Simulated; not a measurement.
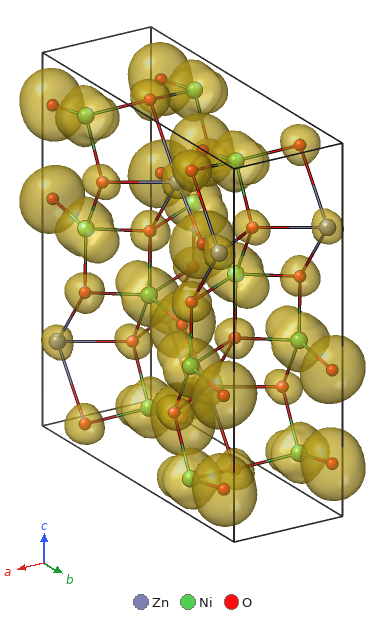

ZnNi$_{2}$O$_{5}$. Isosurfaces of the spin density at +0.03 (yellow) and −0.03 e/Å³ (cyan), seen at an oblique angle. Sticks mark near contacts.

Space group Cmcm; a generated structure, not necessarily the stable one; the SCF solution may not be the lowest one; the program warned that another magnetic order may lie lower; spin-polarised.

All numbers below come from DFT PBE, scalar-relativistic, plane waves, PAW.

```
Zn Ni O
1.0
     3.54354    0.00000    0.00000
     0.00000   10.02136    0.00000
     0.00000    0.00000   11.18101
Zn Ni O
4 8 20
Direct
  0.00000 0.07755 0.25000
  0.50000 0.57755 0.25000
  0.00000 0.92245 0.75000
  0.50000 0.42245 0.75000
  0.00000 0.77380 0.09875
  0.50000 0.27380 0.09875
  0.00000 0.77380 0.40125
  0.50000 0.27380 0.40125
  0.00000 0.22620 0.90125
  0.50000 0.72620 0.90125
  0.00000 0.22620 0.59875
  0.50000 0.72620 0.59875
  0.00000 0.94692 0.12466
  0.50000 0.44692 0.12466
  0.00000 0.94692 0.37534
  0.50000 0.44692 0.37534
  0.00000 0.05308 0.87534
  0.50000 0.55308 0.87534
  0.00000 0.05308 0.62466
  0.50000 0.55308 0.62466
  0.00000 0.68680 0.25000
  0.50000 0.18680 0.25000
  0.00000 0.77837 0.57395
  0.50000 0.27837 0.57395
  0.00000 0.77837 0.92605
  0.50000 0.27837 0.92605
  0.00000 0.31320 0.75000
  0.50000 0.81320 0.75000
  0.00000 0.22163 0.07395
  0.50000 0.72163 0.07395
  0.00000 0.22163 0.42605
  0.50000 0.72163 0.42605
```

**Where is the spin, and how is it ordered?**

The largest spin moments sit on Ni: +0.7 μB (×8); O: +0.6 μB (×8) in one cell of 32 atoms, with smaller moments on other sites: Zn (up to +0.05 μB) and O (up to +0.07 μB): parallel moments (a ferromagnetic arrangement) in this solution. The cell of the calculation (16 atoms) carries 6.1 μB of net spin moment. Only one sign reaches the isovalue.

The PBE cell relaxation behind this (16 atoms in its input) took 13 min (wall time) on one thread of Intel Xeon 6975P-C (Granite Rapids), with a peak memory of 2.2 GiB. The command was `dft run input.yaml --threads 1 --pin off --max-ram 2560MiB --backend cpu --events-out ev --progress --plain --runs-dir out`. The host was shared, and the program was a development build.
